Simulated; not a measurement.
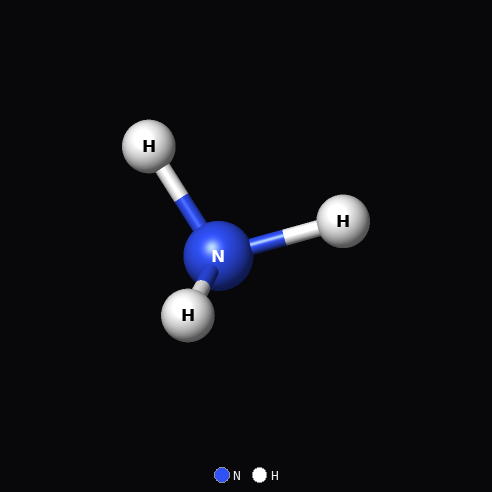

Sticks follow a distance rule. Harmonic vibrations computed with RKS PBE0-D4/def2-TZVP at a stationary point of the same level.

Is this a minimum or a saddle point?

Answer. A minimum: no imaginary frequency, and the lowest mode lies at 1031 cm⁻¹.

List the wavenumbers.

Answer. 6 modes: 1031, 1670, 1670, 3502, 3631, 3632 cm⁻¹.

The PBE0-D4/def2-TZVP vibrational analysis behind this (4 atoms in its input) took 1.5 s of wall time on 4 threads of Arm Neoverse V1. The host was shared, so the time is rough. The program was a development build.
